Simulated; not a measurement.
# C$_{2}$H$_{8}$AlF: molecular dynamics (part 3 of 5)

The same run, continued: C$_{2}$H$_{8}$AlF; RKS PBE0/6-31G*. It belongs to a series of runs on one base structure; here: dynamics from the highest image of the converged band.

Geometry of the input (Å):
```
Al 0.0023  -0.2456  -0.0893
F  -0.0027  -0.5942  1.5430
C  1.7513  -0.1128  -0.9494
H  2.1644  -1.1117  -1.1436
H  1.7061  0.4101  -1.9116
H  2.4761  0.4080  -0.3129
C  -1.7463  -0.0846  -0.9458
H  -2.3184  -1.0160  -0.8491
H  -2.3480  0.7002  -0.4706
H  -1.6738  0.1508  -2.0136
H  0.0738  2.5250  0.8676
H  0.0611  2.0538  1.4451
```

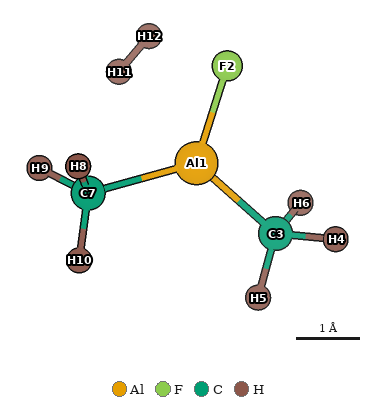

Figure 1. The geometry at step 39 of the log (ball-and-stick view, seen at a tilt; atoms are numbered from 1 in the order of the input).

### Trajectory as extended XYZ, continued
```
12
Properties=species:S:1:pos:R:3:forces:R:3 step=6 time_fs=3.0 energy=-11510.85088 temperature=224.8
Al   -0.0061   -0.2460   -0.0866    0.5429   0.1471  -0.4791
F    -0.0040   -0.5949    1.5329    0.0180  -0.0936   0.3451
C     1.7585   -0.1121   -0.9592   -1.7667  -0.4255  -0.9352
H     2.1251   -1.1268   -1.0866    0.4303  -0.2218   0.0021
H     1.7423    0.3768   -1.9459   -0.0732  -0.1412   0.1940
H     2.3785    0.4435   -0.3205    1.3564   0.7146   1.0016
C    -1.7223   -0.0795   -0.9380   -0.3457  -0.6240  -0.6055
H    -2.3195   -0.9959   -0.7581    0.1846   0.2195  -0.2058
H    -2.2987    0.7140   -0.4847   -0.2995   0.5312   0.1644
H    -1.6701    0.1026   -2.0326   -0.0475  -0.1156   0.5299
H     0.0076    2.4912    0.8784    0.0185  -0.0959   0.1802
H     0.0534    2.0721    1.5004   -0.0182   0.1053  -0.1917
12
Properties=species:S:1:pos:R:3:forces:R:3 step=10 time_fs=5.0 energy=-11510.85347 temperature=226.0
Al   -0.0108   -0.2461   -0.0856    0.8754   0.2221  -0.6786
F    -0.0049   -0.5956    1.5270    0.0303  -0.1464   0.5319
C     1.7573   -0.1130   -0.9687   -0.7766   0.1452   0.5073
H     2.1170   -1.1458   -1.0485    0.4454   0.1596   0.0540
H     1.7635    0.3488   -1.9609   -0.0686  -0.0510   0.0361
H     2.3693    0.4951   -0.2857    0.3233  -0.3645  -0.2193
C    -1.7075   -0.0783   -0.9348   -0.8798  -0.1758  -0.0528
H    -2.3128   -0.9735   -0.7060    0.0875   0.0907  -0.2403
H    -2.2779    0.7449   -0.4876    0.0022   0.1469  -0.1049
H    -1.6697    0.0656   -2.0236   -0.0386  -0.0440   0.1840
H    -0.0360    2.4648    0.8929    0.0036   0.0590  -0.0291
H     0.0476    2.0887    1.5295   -0.0040  -0.0418   0.0117
12
Properties=species:S:1:pos:R:3:forces:R:3 step=13 time_fs=6.5 energy=-11510.78856 temperature=176.4
Al   -0.0136   -0.2460   -0.0854    1.0977   0.2610  -0.7609
F    -0.0055   -0.5964    1.5233    0.0385  -0.1773   0.6336
C     1.7544   -0.1135   -0.9751   -0.1014   0.3479   1.4692
H     2.1220   -1.1569   -1.0188    0.3602   0.4884   0.0484
H     1.7776    0.3262   -1.9708   -0.0501   0.0345  -0.1031
H     2.3733    0.5277   -0.2617   -0.3015  -0.9999  -0.9794
C    -1.6982   -0.0778   -0.9326   -1.1822   0.3132   0.4853
H    -2.3053   -0.9542   -0.6728   -0.0744  -0.0979  -0.1976
H    -2.2631    0.7727   -0.4917    0.2400  -0.2203  -0.3097
H    -1.6704    0.0366   -2.0115   -0.0254   0.0272  -0.2647
H    -0.0685    2.4460    0.9037   -0.0069   0.1009  -0.0896
H     0.0432    2.1005    1.5510    0.0057  -0.0779   0.0682
12
Properties=species:S:1:pos:R:3:forces:R:3 step=16 time_fs=8.0 energy=-11510.74736 temperature=144.9
Al   -0.0154   -0.2456   -0.0859    1.2752   0.2709  -0.7971
F    -0.0060   -0.5973    1.5202    0.0470  -0.1978   0.6975
C     1.7514   -0.1134   -0.9790    0.1665   0.2946   1.7616
H     2.1347   -1.1579   -0.9882    0.2610   0.6208  -0.0046
H     1.7906    0.3044   -1.9827   -0.0490   0.0527  -0.1032
H     2.3716    0.5395   -0.2580   -0.4727  -1.1023  -1.1798
C    -1.6910   -0.0768   -0.9296   -1.2932   0.5816   0.6617
H    -2.2995   -0.9370   -0.6439   -0.2164  -0.2338  -0.1366
H    -2.2433    0.7961   -0.5023    0.2983  -0.3745  -0.3768
H    -1.6716    0.0081   -2.0048   -0.0146   0.0593  -0.4973
H    -0.1010    2.4292    0.9130    0.0204   0.0380   0.0522
H     0.0387    2.1108    1.5736   -0.0225  -0.0095  -0.0776
12
Properties=species:S:1:pos:R:3:forces:R:3 step=19 time_fs=9.5 energy=-11510.78161 temperature=170.8
Al   -0.0163   -0.2450   -0.0870    1.3940   0.2436  -0.7894
F    -0.0065   -0.5984    1.5180    0.0561  -0.2057   0.7198
C     1.7485   -0.1128   -0.9798    0.0194   0.0653   1.3319
H     2.1531   -1.1459   -0.9576    0.1887   0.4715  -0.0831
H     1.8025    0.2835   -1.9965   -0.0828  -0.0030   0.0580
H     2.3604    0.5285   -0.2787   -0.1994  -0.6582  -0.8116
C    -1.6861   -0.0748   -0.9255   -1.2569   0.4491   0.2997
H    -2.2981   -0.9245   -0.6179   -0.2564  -0.2133  -0.1077
H    -2.2175    0.8119   -0.5207    0.1444  -0.2321  -0.2859
H    -1.6732   -0.0192   -2.0081   -0.0042   0.0490  -0.3025
H    -0.1332    2.4132    0.9233    0.0575  -0.0112   0.1913
H     0.0338    2.1209    1.5945   -0.0605   0.0448  -0.2206
12
Properties=species:S:1:pos:R:3:forces:R:3 step=23 time_fs=11.5 energy=-11510.79207 temperature=178.6
Al   -0.0157   -0.2440   -0.0894    1.4527   0.1633  -0.6941
F    -0.0071   -0.6003    1.5163    0.0679  -0.1971   0.6803
C     1.7446   -0.1120   -0.9774   -0.7446  -0.6043  -0.0004
H     2.1839   -1.1160   -0.9200    0.1417  -0.0362  -0.1796
H     1.8154    0.2553   -2.0123   -0.1632  -0.0854   0.2897
H     2.3422    0.4963   -0.3293    0.7400   0.6303   0.3748
C    -1.6831   -0.0711   -0.9194   -1.1084  -0.2314  -0.5361
H    -2.3044   -0.9140   -0.5871   -0.1573   0.0330  -0.1364
H    -2.1796    0.8270   -0.5539   -0.2384   0.2554  -0.0353
H    -1.6753   -0.0540   -2.0204    0.0138   0.0325   0.2702
H    -0.1742    2.3919    0.9429    0.0318   0.0555   0.0723
H     0.0254    2.1356    1.6157   -0.0361  -0.0156  -0.1054
12
Properties=species:S:1:pos:R:3:forces:R:3 step=26 time_fs=13.0 energy=-11510.75117 temperature=147.8
Al   -0.0139   -0.2430   -0.0919    1.4157   0.0959  -0.5450
F    -0.0074   -0.6020    1.5159    0.0757  -0.1791   0.5999
C     1.7403   -0.1125   -0.9754   -1.0259  -0.9419  -0.5693
H     2.2106   -1.0932   -0.8960    0.0917  -0.3712  -0.2189
H     1.8211    0.2322   -2.0175   -0.2155  -0.0790   0.2792
H     2.3445    0.4845   -0.3611    1.1664   1.3188   0.9449
C    -1.6832   -0.0687   -0.9158   -1.0380  -0.6231  -0.8731
H    -2.3134   -0.9059   -0.5673   -0.0733   0.2276  -0.1588
H    -2.1562    0.8434   -0.5804   -0.4164   0.4678   0.0805
H    -1.6766   -0.0792   -2.0245    0.0251   0.0399   0.4955
H    -0.2041    2.3771    0.9597   -0.0245   0.1264  -0.1047
H     0.0181    2.1463    1.6286    0.0190  -0.0822   0.0698
12
Properties=species:S:1:pos:R:3:forces:R:3 step=29 time_fs=14.5 energy=-11510.78586 temperature=174.0
Al   -0.0109   -0.2420   -0.0948    1.2959   0.0392  -0.3324
F    -0.0077   -0.6039    1.5162    0.0836  -0.1545   0.4834
C     1.7342   -0.1146   -0.9742   -0.2357  -0.5763  -0.0066
H     2.2391   -1.0779   -0.8767   -0.0378  -0.4303  -0.2261
H     1.8222    0.2075   -2.0171   -0.2402  -0.0074   0.0787
H     2.3701    0.4994   -0.3743    0.5860   0.9587   0.5038
C    -1.6852   -0.0673   -0.9136   -1.0512  -0.4993  -0.7475
H    -2.3240   -0.8931   -0.5509   -0.0656   0.3047  -0.1352
H    -2.1413    0.8692   -0.6054   -0.3566   0.2675   0.0483
H    -1.6774   -0.1036   -2.0184    0.0284   0.0498   0.3698
H    -0.2345    2.3649    0.9746   -0.0240   0.1249  -0.0919
H     0.0111    2.1554    1.6427    0.0173  -0.0769   0.0557
12
Properties=species:S:1:pos:R:3:forces:R:3 step=32 time_fs=16.0 energy=-11510.80792 temperature=190.8
Al   -0.0069   -0.2409   -0.0980    1.0893  -0.0062  -0.0793
F    -0.0078   -0.6059    1.5170    0.0924  -0.1251   0.3432
C     1.7278   -0.1177   -0.9730    1.0766   0.0210   0.9125
H     2.2667   -1.0715   -0.8623   -0.2440  -0.2247  -0.2120
H     1.8182    0.1828   -2.0150   -0.2417   0.0797  -0.1671
H     2.4076    0.5340   -0.3772   -0.4420   0.0835  -0.2980
C    -1.6890   -0.0667   -0.9128   -1.0460   0.0376  -0.3146
H    -2.3362   -0.8740   -0.5372   -0.1466   0.2371  -0.0574
H    -2.1338    0.9003   -0.6295   -0.1527  -0.1978  -0.0574
H    -1.6776   -0.1269   -2.0048    0.0226   0.0437  -0.0330
H    -0.2652    2.3554    0.9877    0.0425   0.0765   0.0834
H     0.0044    2.1630    1.6577   -0.0503  -0.0254  -0.1204
12
Properties=species:S:1:pos:R:3:forces:R:3 step=35 time_fs=17.5 energy=-11510.77085 temperature=162.8
Al   -0.0021   -0.2399   -0.1012    0.8113  -0.0506   0.1766
F    -0.0079   -0.6081    1.5183    0.1024  -0.0921   0.1946
C     1.7233   -0.1209   -0.9702    2.0374   0.3782   1.2912
H     2.2891   -1.0698   -0.8523   -0.4318   0.0311  -0.1811
H     1.8089    0.1596   -2.0162   -0.2443   0.1142  -0.2505
H     2.4363    0.5709   -0.3860   -1.1165  -0.5476  -0.7476
C    -1.6948   -0.0661   -0.9126   -0.9153   0.5721   0.0768
H    -2.3516   -0.8499   -0.5248   -0.2608   0.0890   0.0402
H    -2.1298    0.9273   -0.6547    0.0178  -0.5667  -0.1270
H    -1.6773   -0.1493   -1.9920    0.0087   0.0190  -0.4359
H    -0.2951    2.3475    1.0026    0.0809   0.0589   0.1670
H    -0.0034    2.1699    1.6703   -0.0897  -0.0054  -0.2043
12
Properties=species:S:1:pos:R:3:forces:R:3 step=39 time_fs=19.5 energy=-11510.79215 temperature=179.3
Al    0.0054   -0.2386   -0.1053    0.3827  -0.1215   0.4640
F    -0.0078   -0.6112    1.5203    0.1167  -0.0465   0.0068
C     1.7230   -0.1240   -0.9631    2.2732   0.5078   0.7412
H     2.3044   -1.0664   -0.8449   -0.4741   0.1247  -0.1060
H     1.7883    0.1322   -2.0252   -0.2673   0.0467  -0.0091
H     2.4377    0.6020   -0.4218   -1.1526  -0.6745  -0.6586
C    -1.7050   -0.0637   -0.9122   -0.5846   0.6798   0.0368
H    -2.3810   -0.8152   -0.5068   -0.2947  -0.0370   0.0915
H    -2.1238    0.9448   -0.6925    0.0384  -0.5317  -0.0998
H    -1.6767   -0.1786   -1.9891   -0.0278  -0.0030  -0.4300
H    -0.3326    2.3392    1.0270   -0.0032   0.1100  -0.0209
H    -0.0164    2.1787    1.6811   -0.0067  -0.0548  -0.0157
12
Properties=species:S:1:pos:R:3:forces:R:3 step=42 time_fs=21.0 energy=-11510.85961 temperature=230.8
Al    0.0113   -0.2377   -0.1079    0.0592  -0.1771   0.6222
F    -0.0075   -0.6136    1.5218    0.1268  -0.0155  -0.1152
C     1.7275   -0.1253   -0.9561    1.5708   0.2644  -0.1804
H     2.3043   -1.0612   -0.8422   -0.3075  -0.0384  -0.0227
H     1.7663    0.1131   -2.0328   -0.2735  -0.0338   0.2415
H     2.4104    0.6091   -0.4650   -0.5280  -0.1628  -0.1535
C    -1.7139   -0.0605   -0.9117   -0.3187   0.2057  -0.3331
H    -2.4102   -0.7897   -0.4912   -0.1582  -0.0007   0.0250
H    -2.1185    0.9448   -0.7233   -0.0878  -0.1111  -0.0193
H    -1.6769   -0.2006   -1.9975   -0.0727   0.0136  -0.0284
H    -0.3606    2.3356    1.0454   -0.0685   0.1384  -0.1448
H    -0.0265    2.1841    1.6882    0.0582  -0.0829   0.1087
12
Properties=species:S:1:pos:R:3:forces:R:3 step=45 time_fs=22.5 energy=-11510.86280 temperature=233.4
Al    0.0174   -0.2369   -0.1100   -0.2426  -0.2196   0.7425
F    -0.0071   -0.6160    1.5232    0.1347   0.0097  -0.2174
C     1.7348   -0.1262   -0.9494    0.3265  -0.3602  -1.1411
H     2.2977   -1.0568   -0.8399   -0.0354  -0.2738   0.0732
H     1.7383    0.0932   -2.0354   -0.2454  -0.0849   0.3440
H     2.3724    0.6135   -0.5113    0.4710   0.7701   0.5407
C    -1.7234   -0.0570   -0.9119   -0.1072  -0.4114  -0.6309
H    -2.4426   -0.7641   -0.4751    0.0564   0.0875  -0.0889
H    -2.1152    0.9426   -0.7546   -0.2253   0.3873   0.0499
H    -1.6787   -0.2222   -2.0065   -0.1221   0.0399   0.3636
H    -0.3899    2.3349    1.0610   -0.0224   0.1147  -0.0527
H    -0.0356    2.1878    1.6974    0.0118  -0.0593   0.0169
12
Properties=species:S:1:pos:R:3:forces:R:3 step=48 time_fs=24.0 energy=-11510.83309 temperature=211.1
Al    0.0232   -0.2363   -0.1116   -0.5151  -0.2395   0.8432
F    -0.0066   -0.6184    1.5243    0.1394   0.0290  -0.2980
C     1.7426   -0.1277   -0.9448   -0.5512  -0.7619  -1.5117
H     2.2904   -1.0582   -0.8361    0.2136  -0.3748   0.1560
H     1.7052    0.0716   -2.0309   -0.1786  -0.0850   0.2247
H     2.3438    0.6338   -0.5464    1.0618   1.2871   0.8794
C    -1.7331   -0.0541   -0.9132   -0.0048  -0.6467  -0.6321
H    -2.4740   -0.7367   -0.4609    0.2307   0.1284  -0.1708
H    -2.1164    0.9481   -0.7849   -0.2257   0.5669   0.0578
H    -1.6831   -0.2431   -2.0081   -0.1593   0.0421   0.4868
H    -0.4195    2.3366    1.0756    0.0757   0.0729   0.1151
H    -0.0445    2.1902    1.7067   -0.0865  -0.0184  -0.1503
12
Properties=species:S:1:pos:R:3:forces:R:3 step=52 time_fs=26.0 energy=-11510.87082 temperature=239.4
Al    0.0303   -0.2359   -0.1126   -0.8217  -0.2328   0.9524
F    -0.0056   -0.6216    1.5253    0.1392   0.0475  -0.3667
C     1.7519   -0.1315   -0.9425   -0.1443   0.0618  -0.7325
H     2.2878   -1.0714   -0.8257    0.3264  -0.0975   0.1890
H     1.6555    0.0401   -2.0188   -0.0412  -0.0234  -0.1419
H     2.3378    0.6987   -0.5666    0.4076   0.1301   0.3305
C    -1.7460   -0.0519   -0.9165    0.0173  -0.0537  -0.2138
H    -2.5081   -0.6963   -0.4474    0.2669   0.0309  -0.1414
H    -2.1246    0.9724   -0.8236    0.0327   0.1088   0.0015
H    -1.6943   -0.2697   -1.9954   -0.1720  -0.0237   0.1559
H    -0.4567    2.3414    1.0987    0.0649   0.0732   0.0881
H    -0.0592    2.1928    1.7144   -0.0759  -0.0210  -0.1211
12
Properties=species:S:1:pos:R:3:forces:R:3 step=55 time_fs=27.5 energy=-11510.83498 temperature=212.0
Al    0.0349   -0.2357   -0.1125   -0.9932  -0.2129   0.9930
F    -0.0047   -0.6238    1.5255    0.1340   0.0549  -0.3845
C     1.7584   -0.1344   -0.9425    0.4261   0.7799  -0.0715
H     2.2938   -1.0842   -0.8133    0.2556   0.2906   0.1421
H     1.6168    0.0158   -2.0123    0.0934   0.0216  -0.3105
H     2.3453    0.7536   -0.5720   -0.2575  -1.0219  -0.1875
C    -1.7557   -0.0504   -0.9195    0.1032   0.6162   0.1529
H    -2.5271   -0.6650   -0.4409    0.1588  -0.1187  -0.0227
H    -2.1306    0.9945   -0.8524    0.2467  -0.3551  -0.0256
H    -1.7070   -0.2902   -1.9813   -0.1562  -0.1042  -0.2550
H    -0.4829    2.3468    1.1183   -0.0449   0.1098  -0.0789
H    -0.0721    2.1943    1.7171    0.0340  -0.0602   0.0482
12
Properties=species:S:1:pos:R:3:forces:R:3 step=58 time_fs=29.0 energy=-11510.77516 temperature=166.3
Al    0.0387   -0.2358   -0.1115   -1.1076  -0.1923   0.9715
F    -0.0037   -0.6261    1.5253    0.1254   0.0552  -0.3707
C     1.7656   -0.1360   -0.9426    0.5671   1.0030   0.1176
H     2.3052   -1.0910   -0.7979    0.1573   0.5826   0.0623
H     1.5803   -0.0081   -2.0120    0.2562   0.0313  -0.2220
H     2.3480    0.7875   -0.5810   -0.5230  -1.5446  -0.4343
C    -1.7652   -0.0479   -0.9223    0.2929   0.9668   0.2777
H    -2.5427   -0.6363   -0.4349    0.0360  -0.2431   0.1092
H    -2.1314    1.0094   -0.8818    0.3383  -0.5582  -0.0205
H    -1.7230   -0.3128   -1.9723   -0.1319  -0.1471  -0.4622
H    -0.5100    2.3546    1.1363   -0.0802   0.1185  -0.1252
H    -0.0844    2.1944    1.7207    0.0695  -0.0720   0.0965
12
Properties=species:S:1:pos:R:3:forces:R:3 step=61 time_fs=30.5 energy=-11510.78161 temperature=171.0
Al    0.0416   -0.2359   -0.1098   -1.1664  -0.1765   0.8784
F    -0.0025   -0.6282    1.5247    0.1142   0.0478  -0.3258
C     1.7737   -0.1359   -0.9427    0.1896   0.7470  -0.1276
H     2.3201   -1.0857   -0.7811    0.1153   0.6196  -0.0097
H     1.5493   -0.0314   -2.0163    0.4280   0.0165   0.0374
H     2.3400    0.7894   -0.5988   -0.3596  -1.3032  -0.3930
C    -1.7741   -0.0438   -0.9246    0.5057   0.7552   0.0770
H    -2.5574   -0.6126   -0.4266    0.0122  -0.2603   0.1722
H    -2.1252    1.0128   -0.9115    0.2760  -0.3922   0.0010
H    -1.7419   -0.3385   -1.9726   -0.1049  -0.0969  -0.2829
H    -0.5385    2.3648    1.1520    0.0220   0.0747   0.0109
H    -0.0954    2.1931    1.7260   -0.0322  -0.0317  -0.0381
12
Properties=species:S:1:pos:R:3:forces:R:3 step=65 time_fs=32.5 energy=-11510.80466 temperature=188.2
Al    0.0440   -0.2364   -0.1065   -1.1672  -0.1544   0.6641
F    -0.0006   -0.6311    1.5234    0.0960   0.0280  -0.2248
C     1.7848   -0.1339   -0.9433   -0.9991  -0.3599  -0.7442
H     2.3442   -1.0592   -0.7591    0.1834   0.2585  -0.0467
H     1.5227   -0.0619   -2.0200    0.5880   0.0048   0.2684
H     2.3203    0.7536   -0.6342    0.4593   0.1885   0.0491
C    -1.7846   -0.0364   -0.9276    0.6930  -0.1985  -0.3200
H    -2.5760   -0.5891   -0.4101    0.1699  -0.1007   0.1092
H    -2.1086    1.0066   -0.9511    0.0373   0.2258   0.0194
H    -1.7704   -0.3753   -1.9806   -0.0515   0.0699   0.2503
H    -0.5755    2.3808    1.1737    0.1290   0.0233   0.1339
H    -0.1116    2.1905    1.7314   -0.1382   0.0147  -0.1588
12
Properties=species:S:1:pos:R:3:forces:R:3 step=68 time_fs=34.0 energy=-11510.76062 temperature=155.0
Al    0.0447   -0.2369   -0.1033   -1.1222  -0.1225   0.4656
F     0.0008   -0.6331    1.5220    0.0804   0.0084  -0.1261
C     1.7912   -0.1329   -0.9452   -1.8208  -1.2106  -0.9504
H     2.3667   -1.0321   -0.7437    0.2634  -0.1292  -0.0340
H     1.5171   -0.0846   -2.0168    0.6030   0.0132   0.1594
H     2.3151    0.7279   -0.6605    1.0672   1.4182   0.3814
C    -1.7910   -0.0311   -0.9305    0.7345  -0.8011  -0.4081
H    -2.5860   -0.5744   -0.3948    0.3061   0.0636   0.0264
H    -2.0946    1.0059   -0.9803   -0.1072   0.5620   0.0231
H    -1.7932   -0.4016   -1.9816    0.0038   0.1642   0.4852
H    -0.6004    2.3935    1.1929    0.0479   0.0503   0.0308
H    -0.1268    2.1887    1.7319   -0.0562  -0.0165  -0.0533
12
Properties=species:S:1:pos:R:3:forces:R:3 step=71 time_fs=35.5 energy=-11510.77596 temperature=166.6
Al    0.0445   -0.2375   -0.0998   -1.0564  -0.0721   0.2515
F     0.0024   -0.6352    1.5206    0.0649  -0.0129  -0.0143
C     1.7945   -0.1340   -0.9486   -1.6151  -0.9225  -0.4771
H     2.3947   -1.0075   -0.7290    0.2443  -0.3446  -0.0275
H     1.5243   -0.1070   -2.0106    0.5263   0.0271  -0.1831
H     2.3314    0.7306   -0.6794    0.8421   1.3193   0.2796
C    -1.7961   -0.0271   -0.9340    0.7191  -0.7870  -0.2696
H    -2.5896   -0.5584   -0.3789    0.3363   0.1735  -0.0022
H    -2.0826    1.0166   -1.0090   -0.1126   0.4269   0.0480
H    -1.8158   -0.4245   -1.9728    0.0584   0.1631   0.4146
H    -0.6243    2.4073    1.2127   -0.0698   0.0977  -0.1015
H    -0.1431    2.1866    1.7313    0.0625  -0.0683   0.0815
```

Time and hardware: the PBE0/6-31G* dynamics run behind this (12 atoms in its input) took 11 min (wall time) on one thread of Arm Neoverse V1, with a peak memory of 0.16 GiB. The command was `dft run input.yaml --threads 1 --pin off --max-ram 2048MiB --backend cpu --events-out ev --progress --plain --runs-dir out`. The host was shared, and the program was a development build.
